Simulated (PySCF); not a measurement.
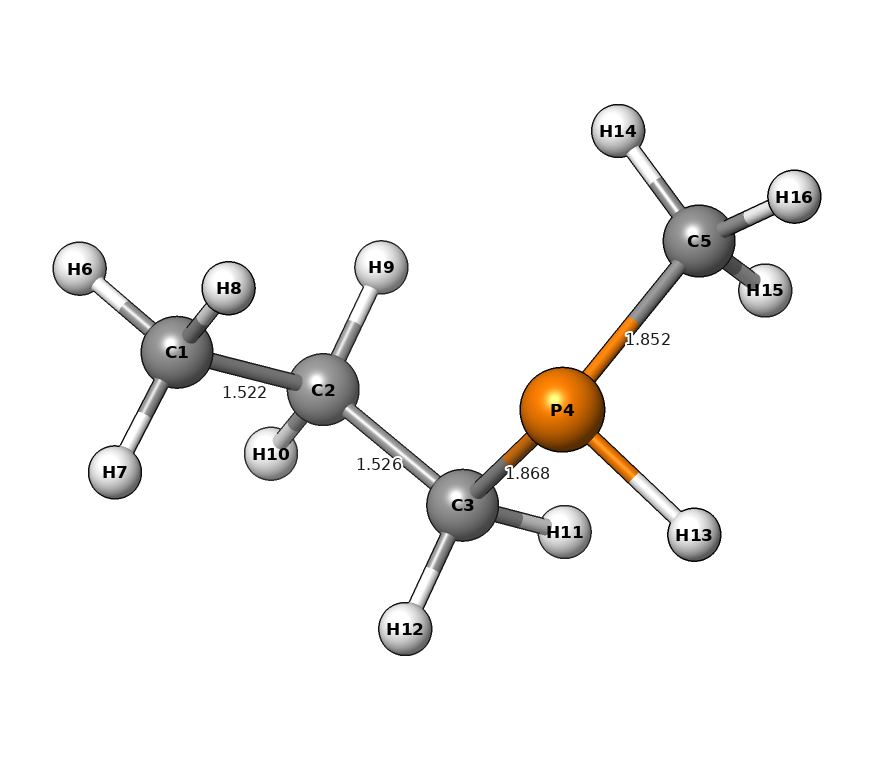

Bond lengths are marked in Å; every bond is drawn as one stick. The geometry was computed by an optimisation with GFN2-xTB. No frequency run is at hand to confirm it as a minimum.

> Assign a bond order to each marked bond.

C1–C2 single; C2–C3 single; C3–P4 single; P4–C5 single.

> Give the structure as SMILES.

CCCPC

Cost: the B3LYP/pcJ-1 indirect spin-spin coupling run behind this (16 atoms in its input) took 47 s on one thread of Arm Neoverse V1, with a peak memory of 1.1 GiB. The host was shared with other jobs.
